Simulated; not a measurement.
# States layer by layer in two layers of WSi₂N₄

The density of states of two layers of WSi₂N₄, projected onto the atoms of each layer (PBE-D4, 24 × 24 k-points in the plane). Symbols along the top name the layers, the dashed line is the valence edge. The brightest or darkest 1 % of values share one colour.

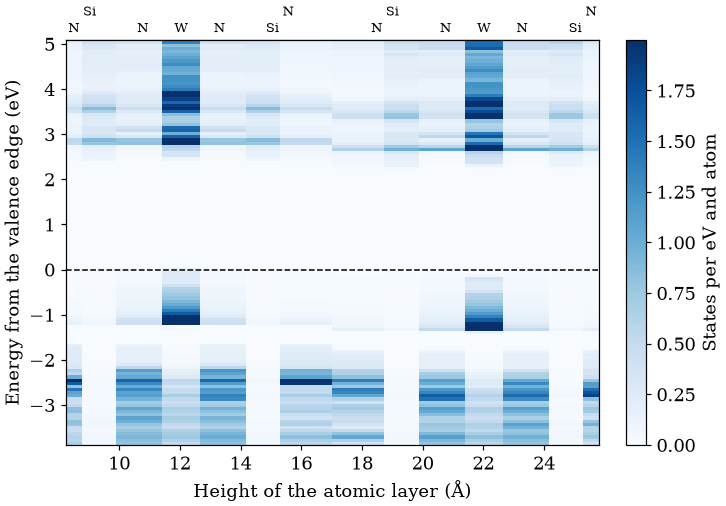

On this mesh of k-points the gap is 2.23 eV, and no layer has states in it. In the top 1 eV of the valence band the W layer at 12.0 Å has the most states per atom (0.71 per eV), in the lowest 1 eV of the conduction band the W layer at 22.0 Å (1.14). Spin–orbit coupling is left out. Whether such a sheet can be made isn't tested here.

Unless a measurement is named, the values are calculated.

Cost of the run (SCF and DOS, PBE-D4, Si2WN4, 14 atoms, k-mesh 24×24×1, cutoff 420 eV): 26 s of wall time on 2 threads of AMD EPYC 9R45 (Zen 5), shared host.
